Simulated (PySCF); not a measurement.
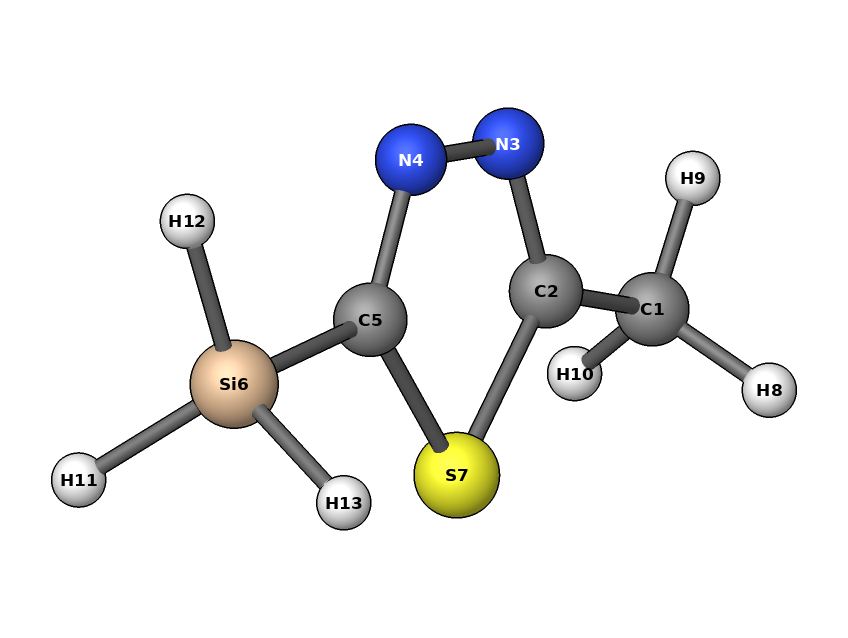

The questions are on isotropic NMR shieldings of the N atoms. The geometry was computed by an optimisation with GFN2-xTB. No frequency run is at hand to confirm it as a minimum. Properties computed with GIAO PBE0/pcSseg-1 NMR shielding, non-relativistic, gas phase (PySCF 2.14.0).

Give the isotropic NMR shieldings of the N atoms atom by atom.

```
atom  σ (ppm)
  N3   −130.6
  N4   −161.9
```

The geometry is semi-empirical. Around Si such bond lengths and angles can be off by a tenth of an ångström or more and by several degrees, and values that hang on the shape move with them.

Timing: the PBE0/pcSseg-1 NMR shielding run behind this (13 atoms in its input) took 51 s of wall time on one thread (processor not recorded).
